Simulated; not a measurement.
# C2HF2 (SMILES [CH]=C(F)F) (doublet): what the fields show

Input file:

```
crystal:
  periodic: [false, false, false]
  atoms:
    - {symbol: C, position_ang: [-0.041696, -0.104073, -0.234922]}
    - {symbol: C, position_ang: [-0.435872, 0.382094, 0.928587]}
    - {symbol: F, position_ang: [1.041314, -0.875109, -0.428292]}
    - {symbol: F, position_ang: [-0.665147, 0.100205, -1.397702]}
    - {symbol: H, position_ang: [-0.163308, 0.395571, 1.983319]}
basis:
  gaussian:
    orbitals: def2-TZVPD
magnetization:
  spin_polarized: true
  initial_magnetization: 1
hamiltonian:
  xc: {name: PBE0}
output: {forces: true, orbitals: {seedname: orbitals}}
```

Launched as:

```sh
dft run input.yaml --threads 1 --pin off --max-ram 2610MiB --events-out events.jsonl --progress --plain --runs-dir runs
```

Geometry: BLYP-D3(BJ)/def2-SVP.

Method: isolated molecule in a Gaussian basis; Kohn-Sham density functional theory, functional PBE0.

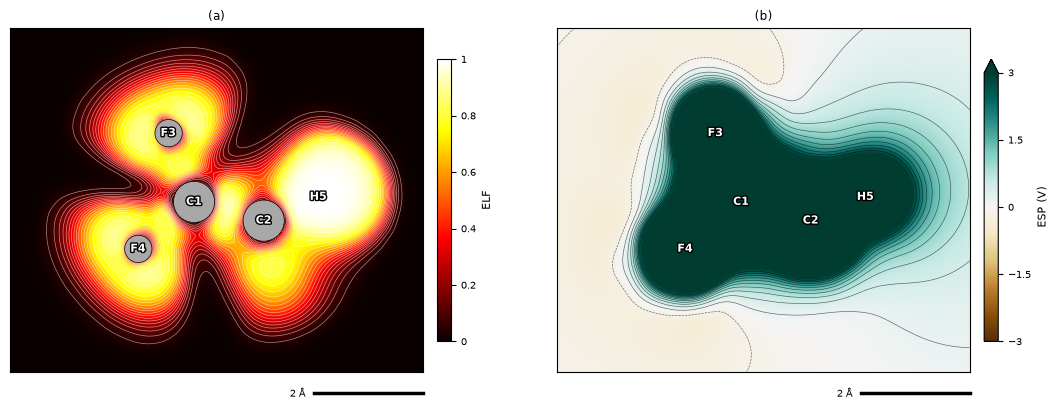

Figure 1. (a) electron localisation function; (b) molecular electrostatic potential on the molecular plane. Grey discs cover the atomic cores in the ELF map.

**What does the map show?**

The section cuts through C, F and H sites. C–C (1.32 Å): the ELF peaks at about 0.90 between the atoms: a multiple bond. C–F (1.34 Å): the ELF peaks at about 0.80 between the atoms, as expected for a shared but strongly polarised pair. C–H (1.09 Å): the ELF climbs to about 1 towards the hydrogen, as it does in any bond to H (an ordinary covalent bond to hydrogen). The ELF also peaks beside F4 and F3, away from the bonds: non-bonding electrons, paired or unpaired. In this plane, outside the dense part of the molecule, the potential is most negative (−0.4 V) near F3.

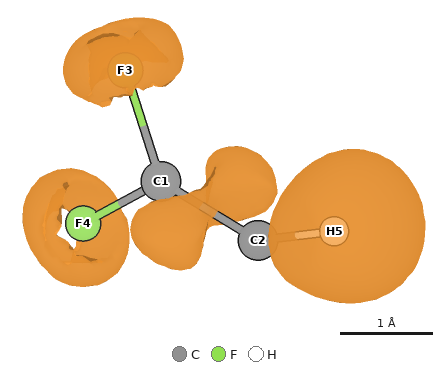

Figure 2. Isosurface of the ELF at 0.85 (orange), seen at a tilt. Core shells and regions of very low density are left out.

**Identify the bonds, lone pairs and shells in this picture.**

The surface consists of one region between bonded C–C atoms (shared pairs), one region around a hydrogen nucleus and two regions wrapped around F (its lone pairs, merged into a ring or cap).

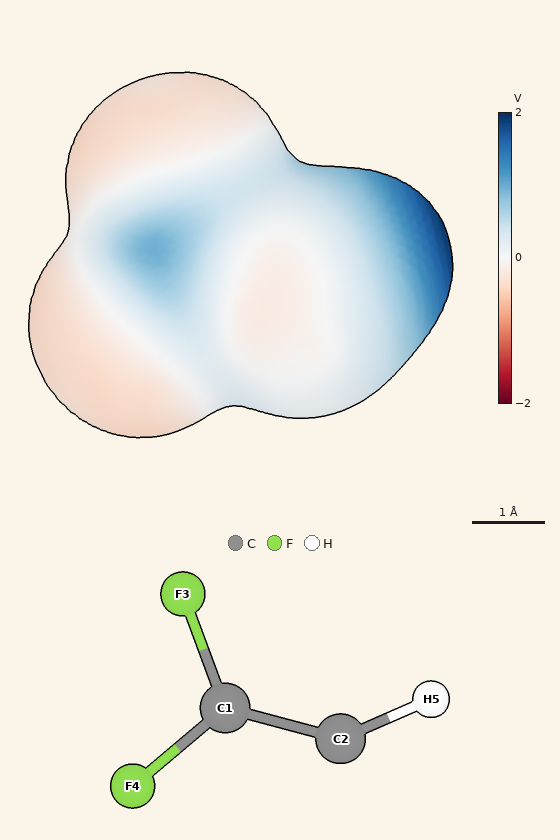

Figure 3. The molecular electrostatic potential painted on the density surface at 0.002 e/bohr³, seen across its widest extent; the colour scale runs from red (negative) to blue (positive). The bare structure is drawn below in the same view.

**Where is the surface potential most negative and most positive?**

The most negative region (about −0.4 V, or −9 kcal/mol for a unit charge) lies over F3 and F4, the most positive (about +1.9 V, or +44 kcal/mol for a unit charge) over H5.

**How polar is the molecule by this calculation?**

Its dipole moment is 1.41 D.

Timing: the run behind this (5 atoms in its input) took 16 s on one thread of AMD EPYC (Zen 3). The host was shared, and the program was a development build.
